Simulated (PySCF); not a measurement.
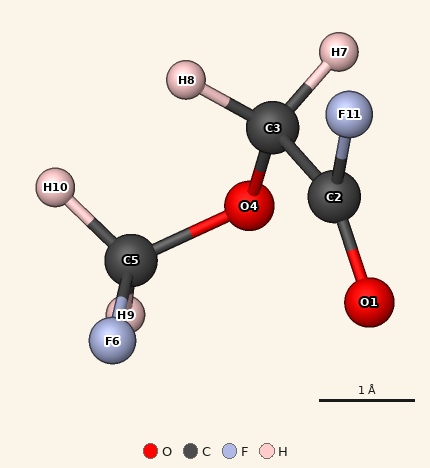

The input geometry (ball-and-stick view, seen at a tilt; atoms are numbered from 1 in the order of the input).

**C3H4F2O2: NMR shielding calculation**

- system: C3H4F2O2
- method: GIAO PBE0/pcSseg-1 NMR shielding, non-relativistic, gas phase (PySCF 2.14.0)

The geometry comes from this level: PBE0-D3(BJ)/def2-SVP. Figures and captions count atoms from 1; the log counts them from 0 in places.

**The program's output**
```
coarse grid: 10088 points
cycle   1  E = -466.0457337769  dE =  1.211e+00  |g| = 1.077e+00  |ddm| = 2.863e+00
cycle   2  E = -465.5180773194  dE =  5.277e-01  |g| = 2.024e+00  |ddm| = 1.743e+00
cycle   3  E = -466.2357902046  dE = -7.177e-01  |g| = 3.044e-01  |ddm| = 1.275e+00
cycle   4  E = -466.2502686770  dE = -1.448e-02  |g| = 9.147e-02  |ddm| = 2.070e-01
cycle   5  E = -466.2515046809  dE = -1.236e-03  |g| = 1.522e-02  |ddm| = 4.731e-02
cycle   6  E = -466.2515439355  dE = -3.925e-05  |g| = 7.046e-03  |ddm| = 1.216e-02
cycle   7  E = -466.2515520306  dE = -8.095e-06  |g| = 1.563e-03  |ddm| = 4.034e-03
final grid: 100736 points
cycle   8  E = -466.3272453374  dE = -1.711e-05  |g| = 1.444e-02  |ddm| = 1.883e-02
cycle   9  E = -466.3271612398  dE =  8.410e-05  |g| = 2.616e-02  |ddm| = 2.086e-02
cycle  10  E = -466.3272801371  dE = -1.189e-04  |g| = 2.807e-03  |ddm| = 1.442e-02
cycle  11  E = -466.3272815142  dE = -1.377e-06  |g| = 3.135e-04  |ddm| = 1.549e-03
cycle  12  E = -466.3272815276  dE = -1.343e-08  |g| = 1.343e-04  |ddm| = 2.956e-04
cycle  13  E = -466.3272815310  dE = -3.372e-09  |g| = 2.944e-05  |ddm| = 9.555e-05
cycle  14  E = -466.3272815311  dE = -1.149e-10  |g| = 1.220e-05  |ddm| = 1.978e-05
converged SCF energy = -466.3272815311

GIAO shielding tensors (ppm)
atom      isotropic    diamagn.    paramagn.     s11        s22        s33       span
  0 O     -122.702     401.087    -523.790   -428.826   -216.068    276.786    705.612
  1 C       17.736     253.599    -235.863   -106.534     46.615    113.126    219.659
  2 C      117.658     247.586    -129.928     86.583    101.257    165.135     78.552
  3 O      253.749     397.314    -143.565    187.719    268.549    304.978    117.258
  4 C       78.390     239.452    -161.062     56.985     79.136     99.048     42.063
  5 F      343.769     474.906    -131.137    246.428    348.648    436.230    189.802
  6 H       26.826      27.954      -1.128     22.552     26.341     31.584      9.032
  7 H       27.599      29.766      -2.166     24.539     26.832     31.428      6.890
  8 H       25.804      27.445      -1.641     21.677     25.256     30.478      8.800
  9 H       26.323      28.489      -2.166     21.865     26.256     30.848      8.983
 10 F      150.118     474.837    -324.719    -84.575    242.980    291.947    376.522

== part 1 alone, relaxed ==
coarse grid: 9000 points
cycle   1  E = -365.9974945649  dE =  1.380e+00  |g| = 9.564e-01  |ddm| = 2.728e+00
cycle   2  E = -365.4165645888  dE =  5.809e-01  |g| = 2.056e+00  |ddm| = 1.543e+00
cycle   3  E = -366.1615114855  dE = -7.449e-01  |g| = 3.130e-01  |ddm| = 1.026e+00
cycle   4  E = -366.1769588950  dE = -1.545e-02  |g| = 9.033e-02  |ddm| = 1.927e-01
cycle   5  E = -366.1782327899  dE = -1.274e-03  |g| = 1.944e-02  |ddm| = 5.047e-02
cycle   6  E = -366.1782947360  dE = -6.195e-05  |g| = 6.095e-03  |ddm| = 1.603e-02
cycle   7  E = -366.1783005034  dE = -5.767e-06  |g| = 2.005e-03  |ddm| = 4.176e-03
final grid: 89136 points
cycle   8  E = -366.2428587570  dE = -6.720e-08  |g| = 1.666e-02  |ddm| = 1.891e-02
cycle   9  E = -366.2426987752  dE =  1.600e-04  |g| = 3.439e-02  |ddm| = 2.254e-02
cycle  10  E = -366.2429049857  dE = -2.062e-04  |g| = 3.848e-03  |ddm| = 1.572e-02
cycle  11  E = -366.2429075796  dE = -2.594e-06  |g| = 4.588e-04  |ddm| = 1.932e-03
cycle  12  E = -366.2429076174  dE = -3.778e-08  |g| = 1.467e-04  |ddm| = 4.444e-04
cycle  13  E = -366.2429076217  dE = -4.335e-09  |g| = 4.478e-05  |ddm| = 1.191e-04
cycle  14  E = -366.2429076220  dE = -2.628e-10  |g| = 1.398e-05  |ddm| = 2.591e-05
converged SCF energy = -366.2429076220

GIAO shielding tensors (ppm)
atom      isotropic    diamagn.    paramagn.     s11        s22        s33       span
  0 O      -46.791     395.845    -442.637   -233.974   -211.328    304.928    538.901
  1 C       26.254     263.867    -237.614   -107.431    -86.319    272.512    379.944
  2 C      127.827     246.499    -118.672     99.914    123.919    159.647     59.734
  3 O      266.080     393.331    -127.251    176.532    278.795    342.912    166.379
  4 C       76.027     241.973    -165.946     62.509     69.561     96.010     33.501
  5 F      332.956     474.734    -141.779    229.163    318.969    450.735    221.572
  6 H       25.105      23.845       1.260     21.615     23.585     30.116      8.501
  7 H       26.114      26.177      -0.063     22.223     24.351     31.767      9.544
  8 H       25.079      26.100      -1.021     21.401     24.087     29.749      8.349
  9 H       25.713      27.324      -1.611     21.718     24.906     30.516      8.797

== part 2 alone, relaxed ==
coarse grid: 1088 points
cycle   1  E = -99.5724675011  dE = -7.418e-02  |g| = 8.646e-01  |ddm| = 3.194e-01
cycle   2  E = -99.5246424168  dE =  4.783e-02  |g| = 1.097e+00  |ddm| = 8.768e-01
cycle   3  E = -99.6848712430  dE = -1.602e-01  |g| = 2.495e-02  |ddm| = 4.594e-01
cycle   4  E = -99.6849461143  dE = -7.487e-05  |g| = 5.389e-04  |ddm| = 9.328e-03
cycle   5  E = -99.6849461617  dE = -4.741e-08  |g| = 1.887e-05  |ddm| = 2.794e-04
final grid: 11608 points
cycle   6  E = -99.6962980273  dE = -2.800e-06  |g| = 3.313e-04  |ddm| = 2.720e-03
cycle   7  E = -99.6962980296  dE = -2.292e-09  |g| = 3.790e-04  |ddm| = 3.160e-04
cycle   8  E = -99.6962980477  dE = -1.812e-08  |g| = 9.318e-06  |ddm| = 1.573e-04
cycle   9  E = -99.6962980477  dE = -1.486e-11  |g| = 1.427e-06  |ddm| = 6.969e-06
converged SCF energy = -99.6962980477

GIAO shielding tensors (ppm)
atom      isotropic    diamagn.    paramagn.     s11        s22        s33       span
  0 F      482.110     482.110      -0.000    482.110    482.110    482.110      0.000
```

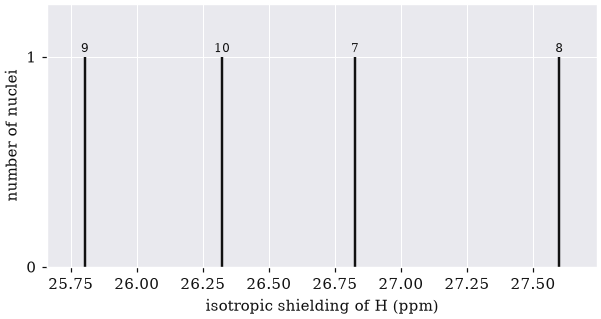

Isotropic shieldings of the hydrogen nuclei in this fixed geometry, labelled by atom number; shielding grows to the right, so chemical shift grows to the left. The least shielded is H9 (25.8 ppm), the most shielded H8 (27.6 ppm).

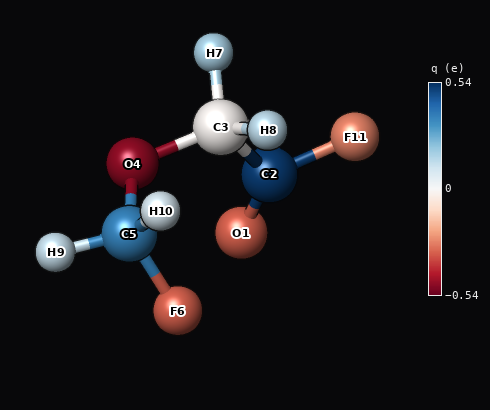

Mulliken charges, as the colour of each atom (ball-and-stick view, seen at a tilt; atoms are numbered from 1 in the order of the input). By element: O −0.48 to −0.32, C −0.01 to +0.51, F −0.32 to −0.27 and H +0.09 to +0.17 e.

This output came from the following input.

**The input**
```
{"job": {"kind": "nmr", "xc": "PBE0", "basis": "pcSseg-1"}, "charge": 0, "multiplicity": 1, "parts": [{"atoms": "0-9", "charge": 1, "multiplicity": 1}, {"atoms": "10-10", "charge": -1, "multiplicity": 1}]}
O     -1.485800     1.758120    -0.124143
C     -1.590698     0.685139     0.347025
C     -0.722478    -0.533591     0.153190
O      0.389369    -0.287971    -0.643084
C      1.530155     0.064183     0.034023
F      1.378507     1.243529     0.698032
H     -1.348635    -1.296010    -0.339761
H     -0.459207    -0.935037     1.150580
H      2.324462     0.170197    -0.719757
H      1.800054    -0.702158     0.788920
F     -2.610660     0.360985     1.160709
```

The first line tells a small driver script what to run in PySCF; the rest is the geometry in Å.

Launch command:
```bash
OMP_NUM_THREADS=1 python <driver script> task.json out
```

**Results in brief**

- outcome: converged
- total energy: −466.327282 hartree
- HOMO: −8.84 eV
- LUMO: −0.45 eV
- dipole moment: 3.95 D
- isotropic shielding, O: −122.7 to 253.7 ppm
- isotropic shielding, C: 17.7 to 117.7 ppm
- isotropic shielding, F: 150.1 to 343.8 ppm
- isotropic shielding, H: 25.8 to 27.6 ppm
- hardware: 1 CPU thread, shared host
- wall time: 19 s
- peak memory: 0.7 GiB

Hardware: one thread of Arm Neoverse V2. The machine was shared with other jobs.
